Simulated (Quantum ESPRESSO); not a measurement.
# AlAs, zinc blende or diamond type, strained in the (001) plane, stepped through biaxial strain in the plane, part 3 of 6

What law, if any, do the results for AlAs, zinc blende or diamond type, strained in the (001) plane follow against biaxial strain in the plane?

Quantum ESPRESSO 7.5; plane-wave DFT, PBE, GBRV ultrasoft pseudopotentials.

So far. Step 2 (Relaxing cell and ions of the reference):  The last row is no step: it is a fresh SCF in the final cell with a new plane-wave basis, -0 meV from the row before. Step 3 (Relaxing cell and ions, -4 %):  The last row is no step: it is a fresh SCF in the final cell with a new plane-wave basis, -0 meV from the row before.

## Step 5: Complex band structure, -4 %

Level of this step: complex band structure by pwcond; plane-wave DFT, PBE, GBRV ultrasoft pseudopotentials (Quantum ESPRESSO).

pwcond with ikind = 0 solves for the decaying states at each energy.

Input file m0.cbs.in:

```
&inputcond
  outdir = './out'
  prefixl = 'm0.scf'
  band_file = 'm0.cbs'
  ikind = 0
  ewind = 4.0
  epsproj = 1e-05
  nz1 = 7
  energy0 = 3.5
  denergy = -0.1
/
3
  0.00000000 0.00000000 1.00000000
  0.50000000 0.00000000 1.00000000
  0.50000000 0.50000000 1.00000000
46
```

Started as:

```bash
> OMP_NUM_THREADS=1 mpirun -n 4 pwcond.x -in m0.cbs.in > m0.cbs.out
```

The program printed:

```text
[banner, memory and clock lines left out]
Program PWCOND v.7.5 starts

          URL

     ./out/m0.scf.save/

     IMPORTANT: XC functional enforced from input :
     Exchange-correlation= PBE
                           (   1   4   3   4   0   0   0)
     Any further DFT definition will be discarded
     Please, verify this is what you really want

     Reading collected, re-writing distributed wavefunctions

===== INPUT FILE containing the left lead =====

     GEOMETRY:

     lattice parameter (alat)  =       7.3603  a.u.
     the volume                =     607.5189 (a.u.)^3
     the cross section         =      54.1733 (a.u.)^2
     l of the unit cell        =       1.5236 (alat)
     number of atoms/cell      =            4
     number of atomic types    =            2

     crystal axes: (cart. coord. in units of alat)
               a(1) = (  1.0000  0.0000  0.0000 )
               a(2) = (  0.0000  1.0000  0.0000 )
               a(3) = (  0.0000  0.0000  1.5236 )

   Cartesian axes

     site n.     atom                  positions (alat units)
          1        Al     tau(  1)=(  0.0000  0.0000  1.5236  )
          2        As     tau(  2)=(  0.5000  0.0000  0.3809  )
          3        Al     tau(  3)=(  0.5000  0.5000  0.7618  )
          4        As     tau(  4)=(  0.0000  0.5000  1.1427  )

     nr1s                      =           30
     nr2s                      =           30
     nr3s                      =           45
     nr1sx                     =           30
     nr2sx                     =           30
     nr3sx                     =           45
     nr1                       =           36
     nr2                       =           36
     nr3                       =           54
     nr1x                      =           36
     nr2x                      =           36
     nr3x                      =           54

 _______________________________
  Radii of nonlocal spheres:

     type       ibeta     ang. mom.          radius (alat units)
       Al         1         0                    0.2607
       Al         2         1                    0.2607
       Al         3         2                    0.2607
       As         1         0                    0.2618
       As         2         0                    0.2618
       As         3         1                    0.2618
       As         4         1                    0.2618
       As         5         2                    0.2618
       As         6         2                    0.2618
----- General information -----

----- Complex band structure calculation -----

     nrx                       =           30
     nry                       =           30
     nz1                       =            7

     energy0               =         3.5E+00
     denergy               =        -1.0E-01
     nenergy               =         46
     ecut2d                =         4.0E+01
     ewind                 =         4.0E+00
     epsproj               =         1.0E-05

     number of k_|| points=    3
                       cryst. coord.
        k(    1) = (   0.0000000   0.0000000), wk =   0.3333333
        k(    2) = (   0.5000000   0.0000000), wk =   0.3333333
        k(    3) = (   0.5000000   0.5000000), wk =   0.3333333
----- Information about left lead -----

     nocros                   =            9
     noins                    =           45
     norb                     =           63
     norbf                    =           63
     nrz                      =           45

      iorb      type   ibeta   ang. mom.   m       position (alat)
        1        1       1        0        1   taunew(   1)=(  0.0000  0.0000  0.0000)
        2        1       2        1        1   taunew(   2)=(  0.0000  0.0000  0.0000)
        3        1       2        1        2   taunew(   3)=(  0.0000  0.0000  0.0000)
        4        1       2        1        3   taunew(   4)=(  0.0000  0.0000  0.0000)
        5        1       3        2        1   taunew(   5)=(  0.0000  0.0000  0.0000)
        6        1       3        2        2   taunew(   6)=(  0.0000  0.0000  0.0000)
        7        1       3        2        3   taunew(   7)=(  0.0000  0.0000  0.0000)
        8        1       3        2        4   taunew(   8)=(  0.0000  0.0000  0.0000)
        9        1       3        2        5   taunew(   9)=(  0.0000  0.0000  0.0000)
       10        2       1        0        1   taunew(  10)=(  0.5000  0.0000  0.3809)
       11        2       2        0        1   taunew(  11)=(  0.5000  0.0000  0.3809)
       12        2       3        1        1   taunew(  12)=(  0.5000  0.0000  0.3809)
       13        2       3        1        2   taunew(  13)=(  0.5000  0.0000  0.3809)
       14        2       3        1        3   taunew(  14)=(  0.5000  0.0000  0.3809)
       15        2       4        1        1   taunew(  15)=(  0.5000  0.0000  0.3809)
       16        2       4        1        2   taunew(  16)=(  0.5000  0.0000  0.3809)
       17        2       4        1        3   taunew(  17)=(  0.5000  0.0000  0.3809)
       18        2       5        2        1   taunew(  18)=(  0.5000  0.0000  0.3809)
       19        2       5        2        2   taunew(  19)=(  0.5000  0.0000  0.3809)
       20        2       5        2        3   taunew(  20)=(  0.5000  0.0000  0.3809)
       21        2       5        2        4   taunew(  21)=(  0.5000  0.0000  0.3809)
       22        2       5        2        5   taunew(  22)=(  0.5000  0.0000  0.3809)
       23        2       6        2        1   taunew(  23)=(  0.5000  0.0000  0.3809)
       24        2       6        2        2   taunew(  24)=(  0.5000  0.0000  0.3809)
       25        2       6        2        3   taunew(  25)=(  0.5000  0.0000  0.3809)
       26        2       6        2        4   taunew(  26)=(  0.5000  0.0000  0.3809)
       27        2       6        2        5   taunew(  27)=(  0.5000  0.0000  0.3809)
       28        1       1        0        1   taunew(  28)=(  0.5000  0.5000  0.7618)
       29        1       2        1        1   taunew(  29)=(  0.5000  0.5000  0.7618)
       30        1       2        1        2   taunew(  30)=(  0.5000  0.5000  0.7618)
       31        1       2        1        3   taunew(  31)=(  0.5000  0.5000  0.7618)
       32        1       3        2        1   taunew(  32)=(  0.5000  0.5000  0.7618)
       33        1       3        2        2   taunew(  33)=(  0.5000  0.5000  0.7618)
       34        1       3        2        3   taunew(  34)=(  0.5000  0.5000  0.7618)
       35        1       3        2        4   taunew(  35)=(  0.5000  0.5000  0.7618)
       36        1       3        2        5   taunew(  36)=(  0.5000  0.5000  0.7618)
[...]
40        2       3        1        2   taunew(  40)=(  0.0000  0.5000  1.1427)
       41        2       3        1        3   taunew(  41)=(  0.0000  0.5000  1.1427)
       42        2       4        1        1   taunew(  42)=(  0.0000  0.5000  1.1427)
       43        2       4        1        2   taunew(  43)=(  0.0000  0.5000  1.1427)
       44        2       4        1        3   taunew(  44)=(  0.0000  0.5000  1.1427)
       45        2       5        2        1   taunew(  45)=(  0.0000  0.5000  1.1427)
       46        2       5        2        2   taunew(  46)=(  0.0000  0.5000  1.1427)
       47        2       5        2        3   taunew(  47)=(  0.0000  0.5000  1.1427)
       48        2       5        2        4   taunew(  48)=(  0.0000  0.5000  1.1427)
       49        2       5        2        5   taunew(  49)=(  0.0000  0.5000  1.1427)
       50        2       6        2        1   taunew(  50)=(  0.0000  0.5000  1.1427)
       51        2       6        2        2   taunew(  51)=(  0.0000  0.5000  1.1427)
       52        2       6        2        3   taunew(  52)=(  0.0000  0.5000  1.1427)
       53        2       6        2        4   taunew(  53)=(  0.0000  0.5000  1.1427)
       54        2       6        2        5   taunew(  54)=(  0.0000  0.5000  1.1427)
       55        1       1        0        1   taunew(  55)=(  0.0000  0.0000  1.5236)
       56        1       2        1        1   taunew(  56)=(  0.0000  0.0000  1.5236)
       57        1       2        1        2   taunew(  57)=(  0.0000  0.0000  1.5236)
       58        1       2        1        3   taunew(  58)=(  0.0000  0.0000  1.5236)
       59        1       3        2        1   taunew(  59)=(  0.0000  0.0000  1.5236)
       60        1       3        2        2   taunew(  60)=(  0.0000  0.0000  1.5236)
       61        1       3        2        3   taunew(  61)=(  0.0000  0.0000  1.5236)
       62        1       3        2        4   taunew(  62)=(  0.0000  0.0000  1.5236)
       63        1       3        2        5   taunew(  63)=(  0.0000  0.0000  1.5236)
    k slab    z(k)  z(k+1)     crossing(iorb=1,norb)
    1   0.0000 0.0339 0.0339   111111111000000000000000000000000000000000000000000000000000000
    2   0.0339 0.0677 0.0339   111111111000000000000000000000000000000000000000000000000000000
    3   0.0677 0.1016 0.0339   111111111000000000000000000000000000000000000000000000000000000
    4   0.1016 0.1354 0.0339   111111111111111111111111111000000000000000000000000000000000000
    5   0.1354 0.1693 0.0339   111111111111111111111111111000000000000000000000000000000000000
    6   0.1693 0.2032 0.0339   111111111111111111111111111000000000000000000000000000000000000
    7   0.2032 0.2370 0.0339   111111111111111111111111111000000000000000000000000000000000000
    8   0.2370 0.2709 0.0339   111111111111111111111111111000000000000000000000000000000000000
    9   0.2709 0.3047 0.0339   000000000111111111111111111000000000000000000000000000000000000
   10   0.3047 0.3386 0.0339   000000000111111111111111111000000000000000000000000000000000000
   11   0.3386 0.3724 0.0339   000000000111111111111111111000000000000000000000000000000000000
   12   0.3724 0.4063 0.0339   000000000111111111111111111000000000000000000000000000000000000
   13   0.4063 0.4402 0.0339   000000000111111111111111111000000000000000000000000000000000000
   14   0.4402 0.4740 0.0339   000000000111111111111111111000000000000000000000000000000000000
   15   0.4740 0.5079 0.0339   000000000111111111111111111111111111000000000000000000000000000
   16   0.5079 0.5417 0.0339   000000000111111111111111111111111111000000000000000000000000000
   17   0.5417 0.5756 0.0339   000000000111111111111111111111111111000000000000000000000000000
   18   0.5756 0.6095 0.0339   000000000111111111111111111111111111000000000000000000000000000
   19   0.6095 0.6433 0.0339   000000000111111111111111111111111111000000000000000000000000000
   20   0.6433 0.6772 0.0339   000000000000000000000000000111111111000000000000000000000000000
   21   0.6772 0.7110 0.0339   000000000000000000000000000111111111000000000000000000000000000
   22   0.7110 0.7449 0.0339   000000000000000000000000000111111111000000000000000000000000000
   23   0.7449 0.7787 0.0339   000000000000000000000000000111111111000000000000000000000000000
   24   0.7787 0.8126 0.0339   000000000000000000000000000111111111000000000000000000000000000
   25   0.8126 0.8465 0.0339   000000000000000000000000000111111111000000000000000000000000000
   26   0.8465 0.8803 0.0339   000000000000000000000000000111111111000000000000000000000000000
   27   0.8803 0.9142 0.0339   000000000000000000000000000111111111111111111111111111000000000
   28   0.9142 0.9480 0.0339   000000000000000000000000000111111111111111111111111111000000000
   29   0.9480 0.9819 0.0339   000000000000000000000000000111111111111111111111111111000000000
   30   0.9819 1.0158 0.0339   000000000000000000000000000111111111111111111111111111000000000
   31   1.0158 1.0496 0.0339   000000000000000000000000000111111111111111111111111111000000000
   32   1.0496 1.0835 0.0339   000000000000000000000000000000000000111111111111111111000000000
   33   1.0835 1.1173 0.0339   000000000000000000000000000000000000111111111111111111000000000
   34   1.1173 1.1512 0.0339   000000000000000000000000000000000000111111111111111111000000000
   35   1.1512 1.1851 0.0339   000000000000000000000000000000000000111111111111111111000000000
   36   1.1851 1.2189 0.0339   000000000000000000000000000000000000111111111111111111000000000
   37   1.2189 1.2528 0.0339   000000000000000000000000000000000000111111111111111111000000000
   38   1.2528 1.2866 0.0339   000000000000000000000000000000000000111111111111111111111111111
   39   1.2866 1.3205 0.0339   000000000000000000000000000000000000111111111111111111111111111
   40   1.3205 1.3543 0.0339   000000000000000000000000000000000000111111111111111111111111111
   41   1.3543 1.3882 0.0339   000000000000000000000000000000000000111111111111111111111111111
   42   1.3882 1.4221 0.0339   000000000000000000000000000000000000111111111111111111111111111
   43   1.4221 1.4559 0.0339   000000000000000000000000000000000000000000000000000000111111111
   44   1.4559 1.4898 0.0339   000000000000000000000000000000000000000000000000000000111111111
   45   1.4898 1.5236 0.0339   000000000000000000000000000000000000000000000000000000111111111
 ngper, shell number =          177          27
 ngper, n2d =          177         148
---  E-Ef =    3.5000000  k =    0.0000000   0.0000000
---  ie =          1  ik =          1
 Nchannels of the left tip =            1
 Right moving states:
   k1(2pi/a)   k2(2pi/a)   E-Ef (eV)
   0.4376700   0.0000000   3.5000000
 Left moving states:
   k1(2pi/a)   k2(2pi/a)   E-Ef (eV)
  -0.4376700   0.0000000   3.5000000

---  E-Ef =    3.4000000  k =    0.0000000   0.0000000
---  ie =          2  ik =          1
 Nchannels of the left tip =            3
 Right moving states:
   k1(2pi/a)   k2(2pi/a)   E-Ef (eV)
   0.2722823   0.0000000   3.4000000
  -0.3098618  -0.0000000   3.4000000
   0.4109424   0.0000000   3.4000000
 Left moving states:
   k1(2pi/a)   k2(2pi/a)   E-Ef (eV)
  -0.2722823   0.0000000   3.4000000
   0.3098618  -0.0000000   3.4000000
  -0.4109424   0.0000000   3.4000000
[... further energies and points left out ...]
---  E-Ef =   -0.9000000  k =    0.5000000   0.5000000
---  ie =         45  ik =          3
 Nchannels of the left tip =            0
 Right moving states:
   k1(2pi/a)   k2(2pi/a)   E-Ef (eV)
 Left moving states:
   k1(2pi/a)   k2(2pi/a)   E-Ef (eV)

---  E-Ef =   -1.0000000  k =    0.5000000   0.5000000
---  ie =         46  ik =          3
 Nchannels of the left tip =            0
 Right moving states:
   k1(2pi/a)   k2(2pi/a)   E-Ef (eV)
 Left moving states:
   k1(2pi/a)   k2(2pi/a)   E-Ef (eV)

Note: The following floating-point exceptions are signalling: IEEE_UNDERFLOW_FLAG
Note: The following floating-point exceptions are signalling: IEEE_UNDERFLOW_FLAG
Note: The following floating-point exceptions are signalling: IEEE_UNDERFLOW_FLAG
Note: The following floating-point exceptions are signalling: IEEE_UNDERFLOW_FLAG
```

Elapsed: 2.7 min, on 4 MPI ranks of Arm Neoverse V1, shared host; peak memory 0.3 GiB; 11 min of CPU time.

K across = (0, 0) in the cell's reciprocal vectors; values within 0.0025 1/Å of each other count once, columns are sorted by size at each energy, a dash where no further value was kept. Im kz of the slowest decaying states against energy, zero at the highest filled level of the SCF mesh:

| energy (eV) | decay 1 (Å⁻¹) | decay 2 (Å⁻¹) | decay 3 (Å⁻¹) |
| --- | --- | --- | --- |
| -1.0000 | 0.708 | 0.967 | 1.71 |
| -0.8000 | 0.681 | 0.939 | 1.69 |
| -0.5000 | 0.638 | 0.895 | 1.67 |
| -0.3000 | 0.061 | 0.607 | 0.864 |
| 0.0000 | 0.014 | 0.104 | 0.558 |
| 0.2000 | 0.119 | 0.152 | 0.523 |
| 0.5000 | 0.13 | 0.224 | 0.464 |
| 0.7000 | 0.133 | 0.253 | 0.419 |
| 1.0000 | 0.129 | 0.282 | 0.339 |
| 1.2000 | 0.121 | 0.271 | 0.295 |
| 1.5000 | 0.094 | 0.099 | 0.307 |
| 1.7000 | 0.073 | 0.31 | 0.466 |
| 2.0000 | 0.309 | 0.378 | 1.45 |
| 2.2000 | 0.306 | 1.43 | 1.46 |
| 2.5000 | 0.15 | 0.295 | 1.4 |
| 2.7000 | 0.284 | 1.38 | 1.42 |
| 3.0000 | 0.263 | 1.35 | 1.39 |
| 3.2000 | 0.244 | 1.33 | 1.38 |
| 3.5000 | 0.016 | 0.207 | 1.30 |

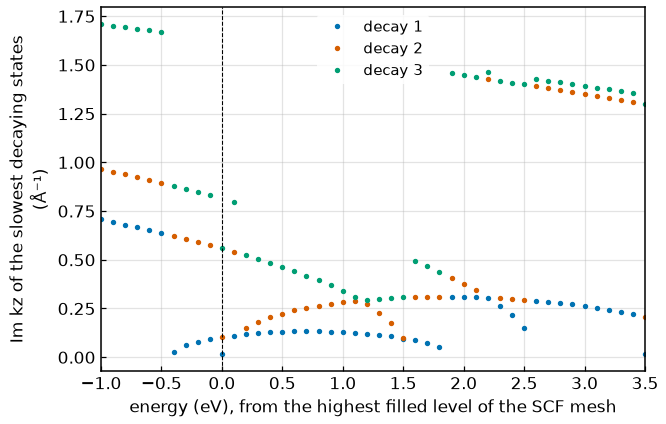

Im kz of the slowest decaying states, plotted against energy.

K across = (1/2, 0) in the cell's reciprocal vectors; values within 0.0025 1/Å of each other count once, columns are sorted by size at each energy, a dash where no further value was kept. Table of Im kz of the slowest decaying states by energy, zero at the highest filled level of the SCF mesh:

| energy (eV) | decay 1 (Å⁻¹) | decay 2 (Å⁻¹) | decay 3 (Å⁻¹) |
| --- | --- | --- | --- |
| -1.000 | 0.114 | 0.564 | 1.12 |
| -0.500 | 0.166 | 0.426 | 1.07 |
| 0.000 | 0.186 | 0.598 | 1.01 |
| 0.500 | 0.185 | 0.639 | 0.946 |
| 1.000 | 0.166 | 0.644 | 0.879 |
| 1.500 | 0.119 | 0.629 | 0.807 |
| 2.000 | 0.602 | 0.728 | 1.69 |
| 2.500 | 0.563 | 0.638 | 1.65 |
| 3.000 | 0.512 | 0.528 | 1.60 |
| 3.500 | 0.368 | 0.447 | 1.56 |

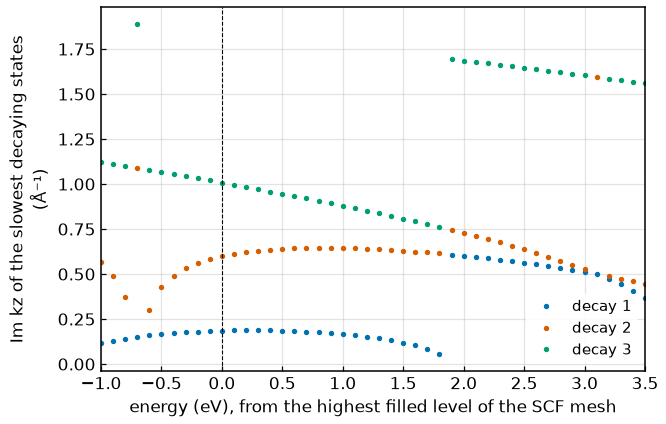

Im kz of the slowest decaying states against energy.

K across = (1/2, 1/2) in the cell's reciprocal vectors; values within 0.0025 1/Å of each other count once, columns are sorted by size at each energy, a dash where no further value was kept. Im kz of the slowest decaying states against energy, zero at the highest filled level of the SCF mesh:

| energy (eV) | decay 1 (Å⁻¹) | decay 2 (Å⁻¹) | decay 3 (Å⁻¹) |
| --- | --- | --- | --- |
| -1.00 | 0.294 | 1.90 | 2.07 |
| -0.70 | 0.289 | 0.298 | 1.88 |
| -0.50 | 0.282 | 0.298 | 1.87 |
| -0.20 | 0.265 | 0.293 | 1.85 |
| 0.00 | 0.251 | 0.287 | 1.83 |
| 0.10 | 0.243 | 0.283 | 1.83 |
| 0.30 | 0.223 | 0.274 | 1.81 |
| 0.60 | 0.185 | 0.256 | 1.79 |
| 0.90 | 0.129 | 0.232 | 1.77 |
| 1.10 | 0.061 | 0.211 | 1.76 |
| 1.40 | 0.172 | 1.74 | 1.92 |
| 1.60 | 0.136 | 1.72 | 1.91 |
| 1.90 | 0.026 | 1.70 | 1.89 |
| 2.20 | 1.68 | 1.87 | 1.98 |
| 2.40 | 1.66 | 1.86 | 1.97 |
| 2.70 | 1.64 | 1.84 | 1.95 |
| 3.00 | 1.62 | 1.81 | 1.92 |
| 3.20 | 1.60 | 1.80 | 1.91 |
| 3.50 | 1.58 | 1.78 | 1.88 |

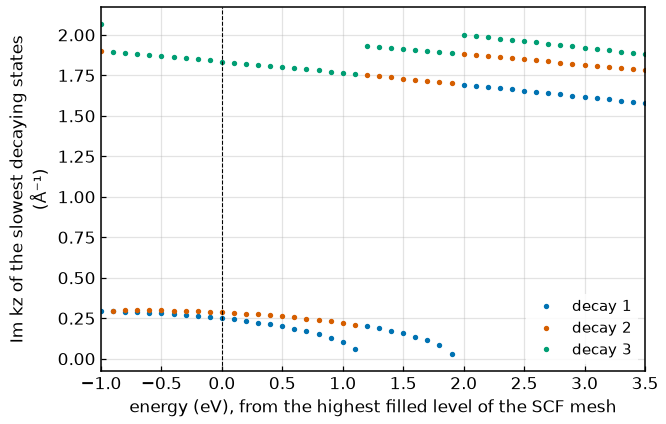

Im kz of the slowest decaying states against energy.

(Continued in part 4 of 6.)

[Logs are printed without paths, hosts, clocks, repeated set-up lines and the standing remarks that a program may print on its own settings, such as how far it seeks lower states.]

[Hosts, paths, dates, database ids (printed as entryN), source tags and the programs' standing remarks are cut or masked in the printed files.]

[Maps of the electrostatic potential energy from the unnamed code leave out the sawtooth potential of an applied field or a dipole correction, so their vacuum need not be flat; planar profiles and work functions include it.]
